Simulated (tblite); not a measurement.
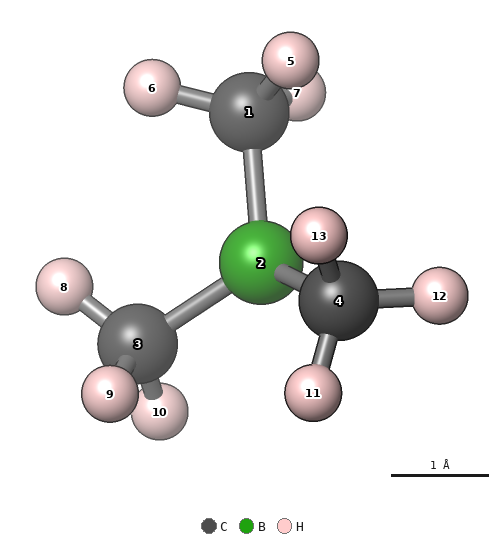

*The starting structure (ball-and-stick view, seen at a tilt; atoms are numbered from 1 in the order of the input).*

Bond lengths as drawn: B–C 1.56 to 1.59 Å and C–H 1.01 to 1.06 Å.

**Geometry relaxation of C₃H₉B (part 1 of 2)**

C₃H₉B, SMILES CB(C)C, computed with GFN2-xTB geometry optimisation, gas phase (tblite 0.8.0).

**The input**
```
{"job": {"kind": "relax", "xc": "GFN2-xTB", "basis": "xTB"}, "charge": 0, "multiplicity": 1}
C      2.121712    -1.197866     1.233822
B      0.847188    -0.708198     0.427211
C     -0.347276    -1.716566     0.400678
C      1.125608     0.097528    -0.874576
H      2.979506    -0.959049     0.701503
H      2.065292    -2.224393     1.376269
H      2.125990    -0.721822     2.159422
H     -0.104208    -2.580108     0.860025
H     -0.590576    -1.910569    -0.601160
H     -1.171722    -1.283986     0.852071
H      0.292569     0.064488    -1.477025
H      1.367333     1.103309    -0.630882
H      1.948538    -0.309610    -1.376353
```

The first line tells a small driver script what to run in tblite; the rest is the geometry in Å.

Machine: 1 CPU thread, shared host.

Launch command:
```bash
OMP_NUM_THREADS=1 python <driver script> task.json out
```

**What the program printed**
```
step      E/eV     max force
  0    -331.81546    3.262
  1    -332.24842    1.204
  2    -332.33942    0.883
  3    -332.43763    0.499
  4    -332.47693    0.503
  5    -332.51490    0.408
  6    -332.55279    0.446
  7    -332.58299    0.362
  8    -332.60064    0.302
  9    -332.61021    0.300
 10    -332.62043    0.285
 11    -332.63285    0.501
 12    -332.64691    0.607
 13    -332.66279    0.556
 14    -332.67986    0.371
 15    -332.69507    0.341
 16    -332.70489    0.192
 17    -332.70892    0.136
 18    -332.71077    0.098
 19    -332.71220    0.093
 20    -332.71282    0.053
 21    -332.71299    0.025
 22    -332.71303    0.017
 23    -332.71306    0.015
 24    -332.71310    0.021
 25    -332.71316    0.022
 26    -332.71322    0.015
 27    -332.71324    0.014
 28    -332.71327    0.014
 29    -332.71330    0.016
 30    -332.71337    0.024
 31    -332.71349    0.029
 32    -332.71365    0.028
 33    -332.71379    0.029
 34    -332.71389    0.031
 35    -332.71398    0.030
 36    -332.71411    0.031
 37    -332.71426    0.029
 38    -332.71439    0.028
 39    -332.71450    0.037
 40    -332.71465    0.040
 41    -332.71480    0.034
 42    -332.71495    0.025
 43    -332.71509    0.026
 44    -332.71525    0.032
 45    -332.71549    0.039
 46    -332.71585    0.046
 47    -332.71619    0.050
 48    -332.71664    0.088
 49    -332.71705    0.067
 50    -332.71825    0.053
 51    -332.71854    0.039
 52    -332.71866    0.038
 53    -332.71879    0.034
 54    -332.71901    0.037
 55    -332.71921    0.027
 56    -332.71929    0.017
 57    -332.71931    0.011
 58    -332.71932    0.007
```

**Trajectory as extended XYZ (Å, eV, eV/Å), 30 frames, from step=0 to step=58**
```
13
Properties=species:S:1:pos:R:3:forces:R:3 step=0 energy=-331.81546
C     2.1217   -1.1979    1.2338   -1.6530   1.0980  -0.6250
B     0.8472   -0.7082    0.4272    1.1350  -1.5610  -0.5880
C    -0.3473   -1.7166    0.4007    0.6040   2.3260  -0.7740
C     1.1256    0.0975   -0.8746    0.0030   0.5710   1.7680
H     2.9795   -0.9590    0.7015    1.7180   0.4240  -0.6410
H     2.0653   -2.2244    1.3763    0.0740  -1.7680   0.4230
H     2.1260   -0.7218    2.1594    0.3480   0.6750   1.7310
H    -0.1042   -2.5801    0.8600    0.4970  -2.8090   1.5840
H    -0.5906   -1.9106   -0.6012   -0.5440  -0.3470  -1.3450
H    -1.1717   -1.2840    0.8521   -1.8950   0.6260   0.9040
H     0.2926    0.0645   -1.4770   -1.6750   0.2790  -1.6260
H     1.3673    1.1033   -0.6309    0.2500   1.0350  -0.0740
H     1.9485   -0.3096   -1.3764    1.1370  -0.5480  -0.7360
13
Properties=species:S:1:pos:R:3:forces:R:3 step=2 energy=-332.33942
C     2.1006   -1.1811    1.2283    0.6600  -0.1420   0.4510
B     0.8763   -0.7456    0.4062    0.2550  -0.6170  -0.5780
C    -0.3416   -1.6903    0.3965   -0.5810  -0.4640   0.0920
C     1.1203    0.1101   -0.8525   -0.0350   0.3970  -0.5020
H     3.0154   -0.9498    0.6925    0.2500   0.0610   0.2630
H     2.0685   -2.2570    1.3869    0.1660   0.0300   0.2060
H     2.1357   -0.7074    2.1990    0.1930   0.0350   0.2910
H    -0.1004   -2.6276    0.8881   -0.2970  -0.1110   0.1300
H    -0.6055   -1.9183   -0.6328   -0.2430  -0.0510  -0.0010
H    -1.2161   -1.2704    0.8720   -0.3130  -0.0030   0.0750
H     0.2621    0.0747   -1.5105   -0.0500   0.3480  -0.2900
H     1.3750    1.1344   -0.6327    0.0810   0.3700  -0.1180
H     1.9694   -0.3186   -1.3900   -0.0870   0.1460  -0.0200
13
Properties=species:S:1:pos:R:3:forces:R:3 step=4 energy=-332.47693
C     2.1320   -1.1844    1.2524    0.1050  -0.0560  -0.0030
B     0.9047   -0.8000    0.3605   -0.1240  -0.0910  -0.0790
C    -0.3728   -1.7133    0.4030   -0.0770  -0.0370  -0.1460
C     1.1142    0.1367   -0.8764    0.0650   0.0080  -0.0740
H     3.0473   -0.9427    0.7094    0.1030  -0.0540   0.4310
H     2.0836   -2.2661    1.4065    0.3220   0.2090   0.2290
H     2.1529   -0.7002    2.2326    0.0790  -0.1430  -0.2160
H    -0.1229   -2.6497    0.9054   -0.4480   0.0540  -0.0390
H    -0.6300   -1.9262   -0.6441   -0.2480  -0.1220   0.4200
H    -1.2528   -1.2664    0.8838    0.2890  -0.2040  -0.1880
H     0.2502    0.1044   -1.5418    0.2270   0.3460  -0.0430
H     1.3829    1.1709   -0.6420   -0.0940  -0.2310  -0.1520
H     1.9706   -0.3099   -1.3982   -0.1990   0.3200  -0.1390
13
Properties=species:S:1:pos:R:3:forces:R:3 step=6 energy=-332.55279
C     2.1537   -1.1889    1.2633   -0.3220   0.0760  -0.3000
B     0.9169   -0.8406    0.3264   -0.0420   0.2470   0.2240
C    -0.3915   -1.7307    0.4001    0.3860   0.1600  -0.0030
C     1.1116    0.1504   -0.8935   -0.0650  -0.2410   0.2660
H     3.0794   -0.9416    0.7523    0.1650  -0.0200   0.1930
H     2.1194   -2.2599    1.4380    0.2700  -0.0780   0.1830
H     2.1695   -0.7046    2.2404   -0.1010  -0.0080  -0.1770
H    -0.1728   -2.6615    0.9141   -0.2620  -0.1180   0.0180
H    -0.6682   -1.9433   -0.6263   -0.2920  -0.2260  -0.0520
H    -1.2583   -1.2767    0.8792    0.1610   0.0510  -0.0460
H     0.2585    0.1509   -1.5670    0.0550   0.1810  -0.0350
H     1.3817    1.1801   -0.6581   -0.0540  -0.1710   0.0580
H     1.9600   -0.2806   -1.4178    0.1010   0.1460  -0.3300
13
Properties=species:S:1:pos:R:3:forces:R:3 step=8 energy=-332.60064
C     2.1563   -1.1911    1.2562   -0.0310  -0.0340  -0.0710
B     0.9201   -0.8524    0.3168    0.0700   0.1090   0.1140
C    -0.3863   -1.7376    0.3958    0.0770  -0.0510  -0.0130
C     1.1085    0.1466   -0.8954    0.0220  -0.0830  -0.0080
H     3.1078   -0.9425    0.7947    0.0550   0.0340  -0.0570
H     2.1603   -2.2564    1.4699    0.0810  -0.1160   0.0290
H     2.1724   -0.7086    2.2313   -0.2590   0.1470  -0.0490
H    -0.2231   -2.6734    0.9195    0.0120  -0.1230   0.0520
H    -0.7106   -1.9679   -0.6124   -0.1100  -0.1320  -0.1670
H    -1.2477   -1.2802    0.8718    0.0530   0.2830   0.0810
H     0.2694    0.1931   -1.5833   -0.1120  -0.0330   0.0330
H     1.3772    1.1734   -0.6640    0.0300  -0.0170   0.2650
H     1.9556   -0.2499   -1.4497    0.1120   0.0150  -0.2080
13
Properties=species:S:1:pos:R:3:forces:R:3 step=10 energy=-332.62043
C     2.1561   -1.1947    1.2496    0.1880  -0.0700   0.1410
B     0.9225   -0.8480    0.3219    0.0220  -0.2200  -0.1800
C    -0.3807   -1.7424    0.3920   -0.2100  -0.1070  -0.0320
C     1.1107    0.1398   -0.8970    0.0940   0.0940  -0.1560
H     3.1181   -0.9412    0.8055   -0.0590   0.0390  -0.0700
H     2.1792   -2.2604    1.4815   -0.0070   0.0200  -0.0400
H     2.1545   -0.7011    2.2211   -0.2260   0.1190  -0.0410
H    -0.2390   -2.6829    0.9231    0.0630   0.0380  -0.0020
H    -0.7303   -1.9842   -0.6144    0.0520  -0.0020   0.0620
H    -1.2352   -1.2637    0.8725    0.1450   0.1860   0.0140
H     0.2676    0.2038   -1.5835   -0.0550  -0.0820   0.1140
H     1.3768    1.1656   -0.6478    0.0360  -0.0470   0.2190
H     1.9595   -0.2376   -1.4734   -0.0440   0.0330  -0.0300
13
Properties=species:S:1:pos:R:3:forces:R:3 step=12 energy=-332.64691
C     2.1662   -1.2033    1.2491    0.0340   0.0190   0.0750
B     0.9315   -0.8635    0.3117    0.0420  -0.4580  -0.3960
C    -0.3856   -1.7558    0.3857   -0.1080   0.0380  -0.0140
C     1.1192    0.1362   -0.9080    0.0350   0.0550   0.0060
H     3.1311   -0.9352    0.8148   -0.1310   0.0330   0.0070
H     2.2064   -2.2673    1.4963   -0.0400   0.1410  -0.0280
H     2.1107   -0.6794    2.2060   -0.0870  -0.0030  -0.0800
H    -0.2571   -2.6956    0.9297    0.0200   0.1960  -0.0420
H    -0.7562   -2.0087   -0.6160    0.1140   0.1030   0.2370
H    -1.2090   -1.2235    0.8763    0.1900  -0.0280  -0.0830
H     0.2589    0.2136   -1.5765    0.0700  -0.0460   0.1580
H     1.3800    1.1532   -0.6064    0.0150  -0.1310   0.0550
H     1.9637   -0.2177   -1.5116   -0.1540   0.0810   0.1050
13
Properties=species:S:1:pos:R:3:forces:R:3 step=14 energy=-332.67986
C     2.1763   -1.2113    1.2496   -0.2550   0.0850  -0.1850
B     0.9493   -0.9149    0.2713    0.1560  -0.2540  -0.2220
C    -0.3935   -1.7691    0.3785    0.2590   0.1550   0.0120
C     1.1298    0.1323   -0.9178   -0.0820  -0.1530   0.2280
H     3.1399   -0.9246    0.8280   -0.0990   0.0610   0.0650
H     2.2387   -2.2672    1.5147   -0.0420   0.1090   0.0580
H     2.0508   -0.6528    2.1821    0.0320  -0.1090  -0.1170
H    -0.2799   -2.6987    0.9364   -0.0200   0.1370   0.0520
H    -0.7836   -2.0331   -0.6050   -0.0140   0.1070   0.0630
H    -1.1655   -1.1749    0.8759    0.0730  -0.1090  -0.0780
H     0.2525    0.2244   -1.5580    0.0550   0.0380   0.0820
H     1.3854    1.1296   -0.5511    0.0030  -0.1460  -0.0530
H     1.9598   -0.1866   -1.5536   -0.0660   0.0780   0.0930
13
Properties=species:S:1:pos:R:3:forces:R:3 step=16 energy=-332.70489
C     2.1702   -1.2146    1.2382   -0.1010  -0.0140  -0.1560
B     0.9704   -0.9672    0.2288    0.1290   0.0420   0.0320
C    -0.3838   -1.7715    0.3718    0.1910  -0.0050  -0.0140
C     1.1350    0.1182   -0.9134   -0.0680  -0.1220   0.0570
H     3.1364   -0.9121    0.8413   -0.0080   0.1000   0.0190
H     2.2600   -2.2580    1.5316   -0.0630  -0.0030   0.0900
H     2.0016   -0.6390    2.1510    0.0170  -0.0760  -0.0650
H    -0.2971   -2.6894    0.9442    0.0180  -0.0080   0.1560
H    -0.8042   -2.0442   -0.5902   -0.0890   0.0790  -0.1350
H    -1.1208   -1.1421    0.8692   -0.0260  -0.0130  -0.0110
H     0.2514    0.2327   -1.5339   -0.0780   0.0620  -0.0090
H     1.3894    1.0971   -0.5077    0.0190  -0.0570  -0.0040
H     1.9515   -0.1567   -1.5798    0.0580   0.0140   0.0390
13
Properties=species:S:1:pos:R:3:forces:R:3 step=18 energy=-332.71077
C     2.1658   -1.2171    1.2288    0.0870  -0.0410   0.0160
B     0.9805   -0.9806    0.2176   -0.0300   0.0290   0.0170
C    -0.3741   -1.7729    0.3683   -0.0420  -0.0670  -0.0160
C     1.1344    0.1092   -0.9110   -0.0130   0.0280  -0.0780
H     3.1334   -0.9035    0.8455    0.0240   0.0680  -0.0060
H     2.2625   -2.2545    1.5401   -0.0490  -0.0260   0.0460
H     1.9860   -0.6386    2.1367   -0.0120  -0.0310  -0.0280
H    -0.3002   -2.6854    0.9535    0.0300   0.0030   0.0870
H    -0.8129   -2.0428   -0.5901   -0.0110   0.0630  -0.0420
H    -1.1055   -1.1329    0.8656    0.0250  -0.0170  -0.0250
H     0.2477    0.2369   -1.5252   -0.0620   0.0330  -0.0080
H     1.3913    1.0825   -0.4937    0.0130  -0.0290   0.0130
H     1.9510   -0.1472   -1.5851    0.0400  -0.0130   0.0240
13
Properties=species:S:1:pos:R:3:forces:R:3 step=20 energy=-332.71282
C     2.1685   -1.2197    1.2262    0.0340  -0.0080   0.0220
B     0.9825   -0.9831    0.2152   -0.0520  -0.0080  -0.0080
C    -0.3727   -1.7767    0.3667   -0.0440  -0.0130   0.0000
C     1.1328    0.1077   -0.9140    0.0050   0.0260  -0.0290
H     3.1346   -0.8966    0.8465    0.0210   0.0070   0.0030
H     2.2601   -2.2555    1.5456   -0.0010  -0.0100   0.0000
H     1.9818   -0.6407    2.1316   -0.0160  -0.0030  -0.0020
H    -0.2994   -2.6845    0.9619    0.0090   0.0180  -0.0020
H    -0.8163   -2.0384   -0.5935    0.0270   0.0100   0.0290
H    -1.1009   -1.1319    0.8633    0.0260  -0.0140  -0.0180
H     0.2426    0.2407   -1.5240   -0.0010   0.0160  -0.0040
H     1.3928    1.0773   -0.4897    0.0000  -0.0100   0.0050
H     1.9536   -0.1455   -1.5849   -0.0080  -0.0120   0.0030
13
Properties=species:S:1:pos:R:3:forces:R:3 step=22 energy=-332.71303
C     2.1697   -1.2204    1.2262   -0.0050   0.0010  -0.0050
B     0.9816   -0.9845    0.2140    0.0000   0.0010  -0.0010
C    -0.3736   -1.7779    0.3665    0.0050   0.0050   0.0050
C     1.1328    0.1081   -0.9153   -0.0050  -0.0020   0.0030
H     3.1361   -0.8955    0.8476    0.0040  -0.0030   0.0080
H     2.2610   -2.2560    1.5470    0.0040   0.0010  -0.0070
H     1.9796   -0.6405    2.1305   -0.0100  -0.0040  -0.0020
H    -0.3000   -2.6841    0.9630    0.0050   0.0030   0.0000
H    -0.8169   -2.0386   -0.5928    0.0110  -0.0060   0.0040
H    -1.0989   -1.1312    0.8625   -0.0040   0.0030  -0.0010
H     0.2420    0.2425   -1.5240    0.0040   0.0150  -0.0070
H     1.3930    1.0760   -0.4881    0.0020  -0.0030   0.0020
H     1.9536   -0.1449   -1.5861   -0.0100  -0.0100   0.0000
13
Properties=species:S:1:pos:R:3:forces:R:3 step=24 energy=-332.71310
C     2.1698   -1.2206    1.2258   -0.0060   0.0000  -0.0080
B     0.9814   -0.9854    0.2131    0.0190   0.0070   0.0020
C    -0.3736   -1.7779    0.3668    0.0140   0.0030   0.0040
C     1.1325    0.1079   -0.9156   -0.0070  -0.0040   0.0050
H     3.1369   -0.8953    0.8489   -0.0040   0.0000   0.0060
H     2.2622   -2.2560    1.5470    0.0000   0.0000  -0.0070
H     1.9771   -0.6406    2.1295   -0.0070  -0.0040  -0.0010
H    -0.3000   -2.6835    0.9635    0.0060  -0.0060   0.0110
H    -0.8164   -2.0394   -0.5919    0.0000  -0.0080  -0.0120
H    -1.0978   -1.1302    0.8620   -0.0160   0.0080   0.0060
H     0.2421    0.2447   -1.5243   -0.0030   0.0110  -0.0060
H     1.3933    1.0748   -0.4868    0.0070   0.0020   0.0010
H     1.9525   -0.1452   -1.5870   -0.0030  -0.0090  -0.0010
13
Properties=species:S:1:pos:R:3:forces:R:3 step=26 energy=-332.71322
C     2.1697   -1.2208    1.2248   -0.0020  -0.0010  -0.0020
B     0.9813   -0.9849    0.2128    0.0120   0.0060   0.0000
C    -0.3730   -1.7775    0.3679    0.0060  -0.0010  -0.0010
C     1.1312    0.1080   -0.9159    0.0010   0.0020   0.0010
H     3.1378   -0.8952    0.8508   -0.0060   0.0060   0.0010
H     2.2625   -2.2562    1.5456   -0.0040  -0.0040  -0.0070
H     1.9743   -0.6420    2.1287   -0.0030  -0.0020   0.0030
H    -0.2983   -2.6827    0.9649    0.0010  -0.0030   0.0130
H    -0.8139   -2.0403   -0.5914   -0.0050  -0.0080  -0.0090
H    -1.0985   -1.1298    0.8615   -0.0110   0.0010   0.0030
H     0.2421    0.2486   -1.5258   -0.0060   0.0000   0.0060
H     1.3943    1.0738   -0.4862    0.0130   0.0070  -0.0030
H     1.9505   -0.1479   -1.5868    0.0040  -0.0020  -0.0060
```

Cost: the GFN2-xTB geometry optimisation behind this (13 atoms in its input) took 0.66 s (wall time) on one thread of Arm Neoverse V1. The machine was shared with other jobs.
